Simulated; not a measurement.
O: several calculations on one system

### Relaxation

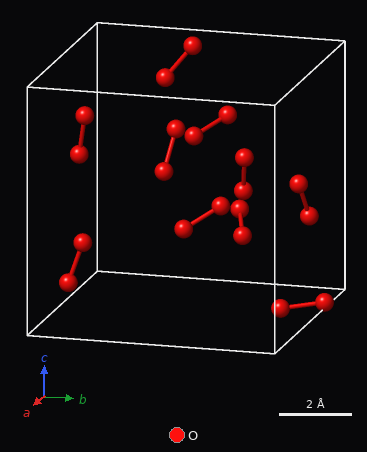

Starting structure of an amorphous cell of composition O. The picture is a ball-and-stick view of the cell of the calculation, seen slightly off an axis.

The cell holds 10 O2. The run prepares the start of a later molecular dynamics calculation, from a guessed geometry.

All numbers below come from an electronic-structure code, DFT LDA, scalar-relativistic, plane waves, PAW.

Input
```yaml
accuracy: low
crystal:
  lattice:
    - [7.217652, 0.0, 0.0]
    - [0.0, 7.217652, 0.0]
    - [0.0, 0.0, 7.217652]
  atoms:
    - { symbol: O, position: [0.5438386, 0.6529592, 0.4510906], spin: 1.0 }
    - { symbol: O, position: [0.6345955, 0.528747, 0.3727687], spin: 1.0 }
    - { symbol: O, position: [0.5961367, 0.6955814, 0.8344925], spin: 1.0 }
    - { symbol: O, position: [0.7233335, 0.5951095, 0.7751108], spin: 1.0 }
    - { symbol: O, position: [0.3689023, 0.489868, 1.038614], spin: 1.0 }
    - { symbol: O, position: [0.3780001, 0.3812866, 0.9047217], spin: 1.0 }
    - { symbol: O, position: [0.3312346, 0.9073384, 0.5034025], spin: 1.0 }
    - { symbol: O, position: [0.2471028, 0.9263559, 0.35387], spin: 1.0 }
    - { symbol: O, position: [0.7311983, 0.148627, 0.3149809], spin: 1.0 }
    - { symbol: O, position: [0.7390505, 0.0925619, 0.1519016], spin: 1.0 }
    - { symbol: O, position: [0.8608806, 0.8339132, 0.6081165], spin: 1.0 }
    - { symbol: O, position: [0.9345587, 0.8592711, 0.7621565], spin: 1.0 }
    - { symbol: O, position: [0.8426046, 0.1882849, 0.8581924], spin: 1.0 }
    - { symbol: O, position: [0.8099791, 0.1566636, 0.6916527], spin: 1.0 }
    - { symbol: O, position: [0.1515244, 0.3119168, 0.4634076], spin: 1.0 }
    - { symbol: O, position: [0.0784035, 0.3395675, 0.6173186], spin: 1.0 }
    - { symbol: O, position: [0.3463238, 0.8380811, 0.0016723], spin: 1.0 }
    - { symbol: O, position: [0.2934695, 1.0008644, 0.0242068], spin: 1.0 }
    - { symbol: O, position: [-0.022828, 0.5685873, 0.2860401], spin: 1.0 }
    - { symbol: O, position: [0.12799, 0.6227085, 0.2218167], spin: 1.0 }
magnetization:
  spin_polarized: true
basis:
  ecutwfc: 420.0
kpoints:
  mp_grid: { grid: [1, 1, 1] }
hamiltonian:
  xc: lda
scf:
  occupations: { method: fermi_dirac, width: 0.05 }
  lower_state_search: "off"
relax:
  f_tol: 0.3
  max_steps: 15
  adjacent_minimum: "off"
```

Run as
```bash
dft run input.yaml --threads 1 --pin off --max-ram 3072MiB --backend cpu --events-out ev --progress --plain --runs-dir out
```

### Where does the relaxation end?

O10 moves most: 1.27 Å roughly along [0 −2 1]. The cell doesn't change. Some distances before and after: O11–O12 1.246 → 1.200 Å. After 11 accepted moves (14 points after the start) the energy has fallen by 92.4 meV per atom. The largest force component left free by the constraints goes from 3.1 to 0.013 eV/Å. The line search rejected the trial step at point 10 of the run, counted from 0. 2 steps only repeated the SCF at the same geometry. The forces were under the threshold at step 5 (counted from 0), but the run went on from there.

The structure at the end:

```
O
1.0
     7.21765    0.00000    0.00000
     0.00000    7.21765    0.00000
     0.00000    0.00000    7.21765
O
20
Direct
  0.51750 0.59172 0.47113
  0.55765 0.44999 0.39390
  0.68319 0.69852 0.89088
  0.76236 0.57597 0.81117
  0.32040 0.43886 0.01399
  0.38933 0.40743 0.86581
  0.37233 0.97777 0.53548
  0.34789 0.01006 0.37411
  0.74165 0.09303 0.28857
  0.71902 0.93784 0.23305
  0.99193 0.85391 0.55860
  0.00262 0.89174 0.72018
  0.73213 0.16732 0.87771
  0.70552 0.16753 0.71352
  0.16689 0.35429 0.49900
  0.06982 0.43103 0.61010
  0.32613 0.84610 0.98517
  0.36056 0.00689 0.95946
  0.91091 0.56782 0.23154
  0.03846 0.67046 0.20217
```

After the run, drawn alike:

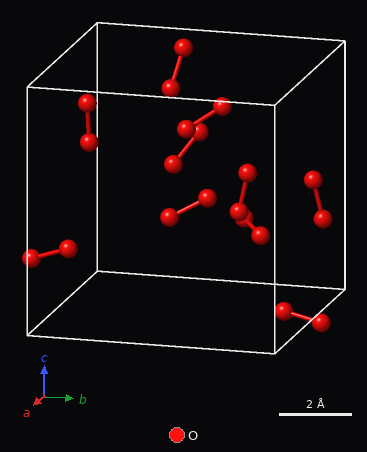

Limits of the set-up: the program's low-accuracy preset was used; the periodic images lie only 7.2 Å apart, so the values are limited by the cell's size.

### Dynamics

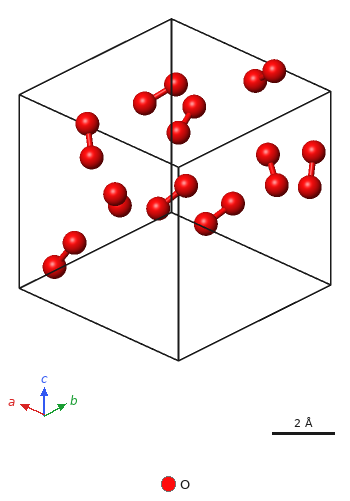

Starting frame of a dynamics run of a periodic cell with 10 O2 at 1.413 g/cm³. Style: ball-and-stick. Shown: the simulation cell, from a free direction.

Theory: DFT LDA, scalar-relativistic, plane waves, PAW.

Input
```yaml
accuracy: low
crystal:
  lattice:
    - [7.217652, 0.0, 0.0]
    - [0.0, 7.217652, 0.0]
    - [0.0, 0.0, 7.217652]
  atoms:
    - { symbol: O, position: [0.5175034, 0.59172417, 0.47113211], spin: 0.54 }
    - { symbol: O, position: [0.55764658, 0.44998651, 0.39389654], spin: 0.55 }
    - { symbol: O, position: [0.68318522, 0.69852363, 0.89088498], spin: 0.54 }
    - { symbol: O, position: [0.76236125, 0.57596758, 0.81116992], spin: 0.54 }
    - { symbol: O, position: [0.32039964, 0.43886122, 1.01398543], spin: 0.55 }
    - { symbol: O, position: [0.38932583, 0.4074325, 0.86581063], spin: 0.54 }
    - { symbol: O, position: [0.37232548, 0.97777085, 0.5354824], spin: 0.54 }
    - { symbol: O, position: [0.34789501, 1.01006411, 0.37410781], spin: 0.55 }
    - { symbol: O, position: [0.74164936, 0.09303176, 0.28857331], spin: 0.54 }
    - { symbol: O, position: [0.71902094, -0.06215787, 0.2330486], spin: 0.54 }
    - { symbol: O, position: [0.99193372, 0.85391492, 0.5585971], spin: 0.54 }
    - { symbol: O, position: [1.00262431, 0.89173758, 0.72018092], spin: 0.54 }
    - { symbol: O, position: [0.73212606, 0.1673159, 0.87770602], spin: 0.55 }
    - { symbol: O, position: [0.70551835, 0.16752595, 0.71351942], spin: 0.54 }
    - { symbol: O, position: [0.16689498, 0.3542892, 0.49899952], spin: 0.54 }
    - { symbol: O, position: [0.06982426, 0.43102744, 0.61009572], spin: 0.54 }
    - { symbol: O, position: [0.32613169, 0.8461034, -0.01482878], spin: 0.55 }
    - { symbol: O, position: [0.36056404, 1.00689087, -0.04053763], spin: 0.54 }
    - { symbol: O, position: [-0.08909134, 0.56782121, 0.23154414], spin: 0.54 }
    - { symbol: O, position: [0.03846032, 0.67046237, 0.20216535], spin: 0.55 }
magnetization:
  spin_polarized: true
basis:
  ecutwfc: 420.0
kpoints:
  mp_grid: { grid: [1, 1, 1] }
hamiltonian:
  xc: lda
scf:
  occupations: { method: fermi_dirac, width: 0.05 }
  lower_state_search: "off"
md:
  timestep: 1
  n_steps: 270
  ensemble: nvt_langevin
  temperature: 400.0
  initial_velocities: maxwell_boltzmann
  seed: 711092
  friction: 0.02
```

Launched with:
```bash
dft run input.yaml --threads 1 --pin off --max-ram 3072MiB --backend cpu --events-out ev --progress --plain --runs-dir out
```

### What does the trajectory do?

The mean temperature in the second half is 428 K (standard deviation 56 K). The potential energy still changes at the end, so equilibrium isn't shown. The potential energy in the second half lies on average 28.9 meV per atom above the first frame. Root-mean-square distances from the starting positions over the second half, with the common drift of all atoms taken out: O 0.58 Å. The heavy atoms stay within a fraction of a molecule's size of their starting places; so short a run doesn't tell a liquid from a solid.

Along the run (each row but the first and the last is the mean over the interval that it begins):

| time (fs) | potential energy (meV/atom) | T (K) |
| --- | --- | --- |
| 0.0 | 0.0 | 380 |
| 45.0 | 21.8 | 290 |
| 90.0 | 28.8 | 389 |
| 135.0 | 20.4 | 395 |
| 180.0 | 29.2 | 476 |
| 225.0 | 36.8 | 415 |
| 270.0 | 38.7 | 359 |

The paths of the atoms:

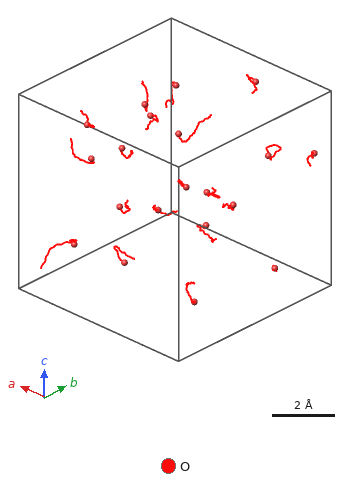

Limits of the set-up: the program's low-accuracy preset was used; the periodic images lie only 7.2 Å apart, so the values are limited by the cell's size.

### Dynamics

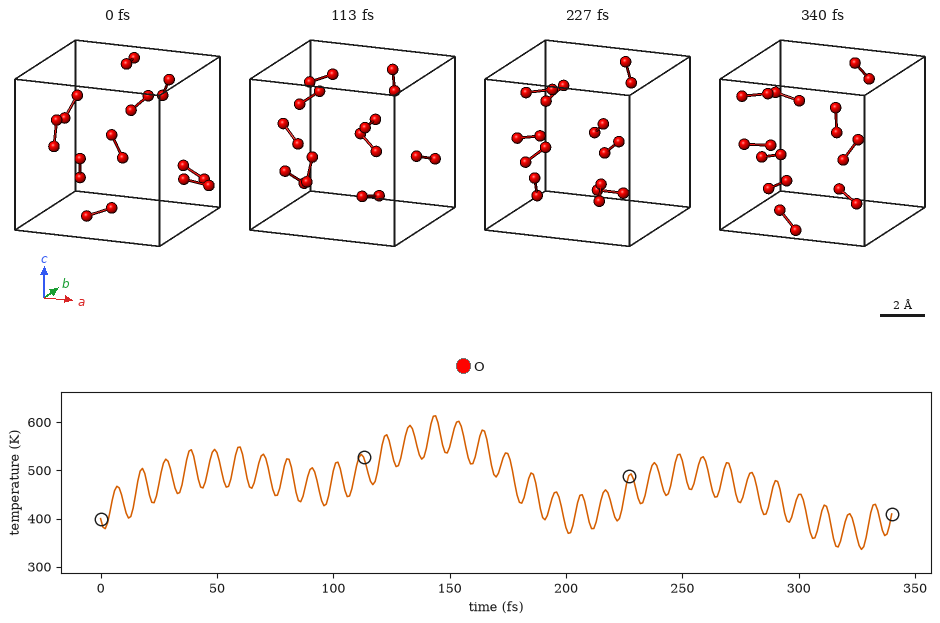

Molecular dynamics of a periodic cell with 10 O2 at 1.413 g/cm³, 340 fs long. It starts from the last geometry of an earlier run, with fresh velocities. Frames and the history of the run. Style: ball-and-stick. Shown: the simulation cell, slightly off an axis. Atoms that leave the cell re-enter on the other side.

These are results of an electronic-structure code, DFT LDA, scalar-relativistic, plane waves, PAW, not measurements. Run with plane-wave cutoff 420 eV; k-point mesh 1 × 1 × 1; Fermi-Dirac smearing 0.05 eV; spin collinear; low-accuracy preset; constant energy (NVE); velocities drawn for 400 K; time step 1 fs.

> What happens in this trajectory?

Root-mean-square distances from the starting positions over the second half, with the common drift of all atoms taken out: O 1.61 Å. The molecules turn and drift from their places. Over the second half the temperature averages 441 K (spread ±48 K). The potential energy in the second half lies on average 5.0 meV per atom below the first frame.

Limits of the set-up: the program's low-accuracy preset was used; the periodic images lie only 7.2 Å apart, so the values are limited by the cell's size.

The run took 20 min on 1 thread of Intel(R) Xeon(R) Platinum 8259CL CPU @ 2.50GHz (Skylake/Cascade Lake), with other jobs on the host, peak memory 0.49 GiB.
